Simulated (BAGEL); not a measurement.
**HF/STO-3G (density fitting with qzvpp-jkfit) run of [C3H5]+ (SMILES C=C[CH2+])**

Aim: the vertical electron affinity of [C3H5]+ at HF/STO-3G (density fitting with qzvpp-jkfit), from 2 runs. 

The calculation is run with BAGEL 1.2.2.

3 further runs of the same task are left out: 2 that didn't finish, 1 set aside as unsound or not needed.

**1. The structure to begin with**

The species is [C3H5]+ (8 atoms), meant as a singlet with charge +1. As SMILES, `C=C[CH2+]`. The shape is that of a GFN2-xTB optimisation. This is one conformer, not always the lowest.

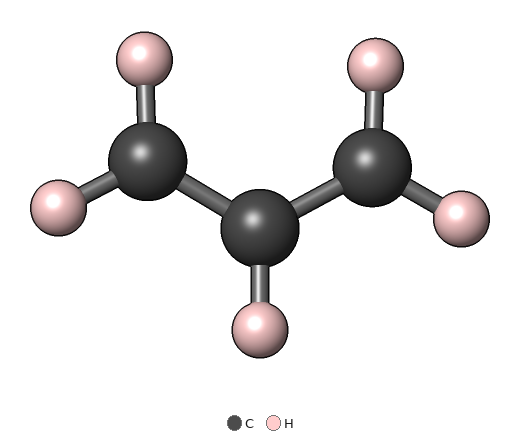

The structure, seen from a chosen angle (carbon dark grey, hydrogen pink).

**2. The energy at HF/STO-3G (density fitting with qzvpp-jkfit)**

File job.json:

```json
{ "bagel": [

{
  "title": "molecule",
  "basis": "sto-3g",
  "df_basis": "qzvpp-jkfit",
  "angstrom": "true",
  "geometry": [
    { "atom": "C", "xyz": [      -0.431680,       0.929200,      -0.640040 ] },
    { "atom": "C", "xyz": [       0.288370,       0.270730,       0.333130 ] },
    { "atom": "C", "xyz": [       0.246320,      -1.103190,       0.426060 ] },
    { "atom": "H", "xyz": [      -1.045870,       0.390100,      -1.354500 ] },
    { "atom": "H", "xyz": [      -0.408640,       2.010450,      -0.726290 ] },
    { "atom": "H", "xyz": [       0.892890,       0.839450,       1.032560 ] },
    { "atom": "H", "xyz": [      -0.348010,      -1.700610,      -0.257880 ] },
    { "atom": "H", "xyz": [       0.806630,      -1.636120,       1.186960 ] }
  ]
},

{ "title": "hf", "charge": 1 },

{ "title": "print", "file": "orbitals.molden", "orbitals": "true" }

]}
```

Command:

```sh
$ BAGEL_NUM_THREADS=1 BAGEL job.json > job.out
```

Standard output:

```text
* using 1 threads per process

  ===============================================================
  ===============================================================

  *** Geometry ***

  { "atom" : "C", "xyz" : [     -0.815757,      1.755934,     -1.209500 ] },
  { "atom" : "C", "xyz" : [      0.544940,      0.511606,      0.629524 ] },
  { "atom" : "C", "xyz" : [      0.465477,     -2.084727,      0.805137 ] },
  { "atom" : "H", "xyz" : [     -1.976408,      0.737182,     -2.559634 ] },
  { "atom" : "H", "xyz" : [     -0.772218,      3.799200,     -1.372489 ] },
  { "atom" : "H", "xyz" : [      1.687318,      1.586331,      1.951256 ] },
  { "atom" : "H", "xyz" : [     -0.657644,     -3.213687,     -0.487323 ] },
  { "atom" : "H", "xyz" : [      1.524310,     -3.091819,      2.243029 ] },

  Number of auxiliary basis functions:      315

  Since a DF basis is specified, we compute 2- and 3-index integrals:
    o Being stored without compression. Storage requirement is 0.001 GB

  Number of basis functions:       20
  Number of electrons      :       23

    * METHOD: MOLECULE                             0.16

  *** RHF ***

  === Nuclear Repulsion ===
    65.3367141788

      * DIIS with orbital gradients will be used.

  === RHF iteration (sto-3g) ===
      0       -114.75795520          0.01699468           0.00
      1       -114.80681184          0.00297470           0.00
      2       -114.80863580          0.00092014           0.01
      3       -114.80883532          0.00027848           0.01
      4       -114.80885004          0.00010158           0.01
      5       -114.80885296          0.00000403           0.01
      6       -114.80885296          0.00000065           0.01
      7       -114.80885296          0.00000016           0.01
      8       -114.80885296          0.00000002           0.01
      9       -114.80885296          0.00000000           0.01
    * SCF iteration converged.

    * Permanent dipole moment:
           (    0.211485,     0.197117,     0.244227) a.u.

    * METHOD: HF                                   0.13

    * METHOD: PRINT                                0.00

  ===============================================================
```

It took 1.1 s on 1 thread of AMD EPYC 7R43 (Zen 3), shared host; peak memory 0.077 GiB.

**3. Doublet neutral C3H5, same level**

File input.json:

```json
{ "bagel": [

{
  "title": "molecule",
  "basis": "sto-3g",
  "df_basis": "qzvpp-jkfit",
  "angstrom": "true",
  "geometry": [
    { "atom": "C", "xyz": [   -0.431680,    0.929200,   -0.640040 ] },
    { "atom": "C", "xyz": [    0.288370,    0.270730,    0.333130 ] },
    { "atom": "C", "xyz": [    0.246320,   -1.103190,    0.426060 ] },
    { "atom": "H", "xyz": [   -1.045870,    0.390100,   -1.354500 ] },
    { "atom": "H", "xyz": [   -0.408640,    2.010450,   -0.726290 ] },
    { "atom": "H", "xyz": [    0.892890,    0.839450,    1.032560 ] },
    { "atom": "H", "xyz": [   -0.348010,   -1.700610,   -0.257880 ] },
    { "atom": "H", "xyz": [    0.806630,   -1.636120,    1.186960 ] }
  ]
},
{ "title": "uhf", "nopen": 1 },
{ "title": "print", "file": "orbitals.molden", "orbitals": "true" }

]}
```

Command:

```sh
$ BAGEL_NUM_THREADS=1 BAGEL input.json > input.out
```

Standard output:

```text
* using 1 threads per process

  ===============================================================
  ===============================================================

  *** Geometry ***

  { "atom" : "C", "xyz" : [     -0.815757,      1.755934,     -1.209500 ] },
  { "atom" : "C", "xyz" : [      0.544940,      0.511606,      0.629524 ] },
  { "atom" : "C", "xyz" : [      0.465477,     -2.084727,      0.805137 ] },
  { "atom" : "H", "xyz" : [     -1.976408,      0.737182,     -2.559634 ] },
  { "atom" : "H", "xyz" : [     -0.772218,      3.799200,     -1.372489 ] },
  { "atom" : "H", "xyz" : [      1.687318,      1.586331,      1.951256 ] },
  { "atom" : "H", "xyz" : [     -0.657644,     -3.213687,     -0.487323 ] },
  { "atom" : "H", "xyz" : [      1.524310,     -3.091819,      2.243029 ] },

  Number of auxiliary basis functions:      315

  Since a DF basis is specified, we compute 2- and 3-index integrals:
    o Being stored without compression. Storage requirement is 0.001 GB

  Number of basis functions:       20
  Number of electrons      :       23

    * METHOD: MOLECULE                             0.14

  *** Open-shell HF ***

  === Nuclear Repulsion ===
    65.3367141788

      * DIIS with orbital gradients will be used.

  === UHF iteration (sto-3g) ===
      0       -114.99449332          0.01744761           0.01
      1       -115.02842834          0.00460658           0.01
      2       -115.04006809          0.00123732           0.01
      3       -115.04707113          0.00033613           0.01
      4       -115.04953483          0.00009584           0.01
      5       -115.05209128          0.00005009           0.01
      6       -115.05205635          0.00002344           0.01
      7       -115.05228131          0.00001070           0.01
      8       -115.05228378          0.00000246           0.01
      9       -115.05228651          0.00000101           0.01
     10       -115.05228653          0.00000114           0.01
     11       -115.05228679          0.00000025           0.01
     12       -115.05228680          0.00000012           0.01
     13       -115.05228680          0.00000002           0.01
     14       -115.05228680          0.00000001           0.01
    * SCF iteration converged.

    * S^2 (UHF) is 1.0592

    * Permanent dipole moment:
           (   -0.003207,    -0.003026,    -0.003608) a.u.

    * METHOD: UHF                                  0.21

    * METHOD: PRINT                                0.00

  ===============================================================
```

Wall time 1 s (1 thread of AMD EPYC 7R43 (Zen 3), shared host); peak memory 0.077 GiB.

**4. Results**

At HF/STO-3G (density fitting with qzvpp-jkfit):

```
                                           quantity          value
                      singlet [C3H5]+: total energy  -114.80885 Eh
                       singlet [C3H5]+: HOMO energy      -17.50 eV
                       singlet [C3H5]+: LUMO energy       -4.65 eV
                     singlet [C3H5]+: HOMO–LUMO gap       12.85 eV
                 doublet neutral C3H5: total energy  -115.05229 Eh
                doublet neutral C3H5: dipole moment         0.01 D
                         doublet neutral C3H5: ⟨S²⟩          1.059
vertical electron affinity (to the doublet neutral)       6.624 eV
```

At fixed nuclei the extra electron is bound by 6.62 eV (639 kJ/mol). In a minimal basis such a difference can be off by several eV, whatever the method. ⟨S²⟩ (doublet neutral C3H5) is 1.06 where a pure doublet has 0.75: the reference is spin-contaminated.
